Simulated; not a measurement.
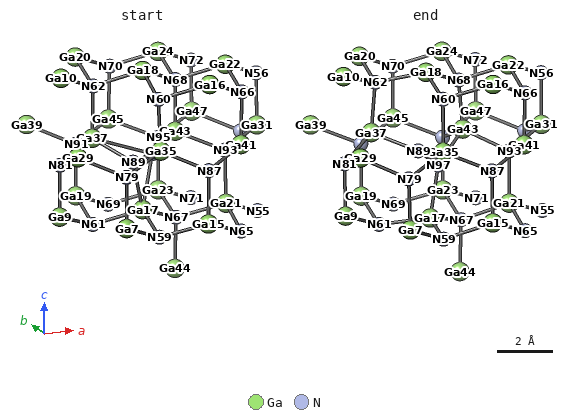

The structure of a defect cell of composition Ga$_{48}$N$_{49}$ (cell charge +1) before (left) and after (right) a relaxation, at one scale.

A ball-and-stick model of the atoms within 5.0 Å of the atom that moves most (axes of the cell of the calculation (origin shifted)), seen slightly off an axis.

All numbers below come from an electronic-structure code, DFT, PBEsol, PAW, plane waves. Settings: plane-wave cutoff 420 eV; k-point mesh 1 × 1 × 1; mesh shifted by (0.25, 0.25, 0.25); no spin polarisation; atoms relaxed in a fixed cell; force threshold 0.03 eV/Å; at most 80 steps.

**Describe what moved and what it gained.**

An N atom moves most: 0.51 Å roughly along [0 −1 −1]. Largest moves by element: N 0.51 Å, Ga 0.35 Å. The cell stays as it was. Some distances before and after: Ga–N 1.282 → 1.934 Å, Ga–N 2.098 → 2.692 Å, Ga–N 2.320 → 2.730 Å, Ga–N 1.602 → 1.933 Å. Among the angles between lasting bonds that change: Ga–N–N 68.5° → 111.6°, Ga–N–N 83.1° → 114.9°, Ga–N–N 140.4° → 112.8°. Over 17 geometry steps the energy falls by 13.175 eV per cell of the calculation. Largest force component: 42 eV/Å at the start, 0.024 eV/Å at the end. The run took 22 s on 1 × NVIDIA GB200 with 8 threads of Arm Neoverse-V2, peak memory 2 GiB.

Limits of the set-up: the cell is charged, on a uniform background, and energies carry no finite-size correction.
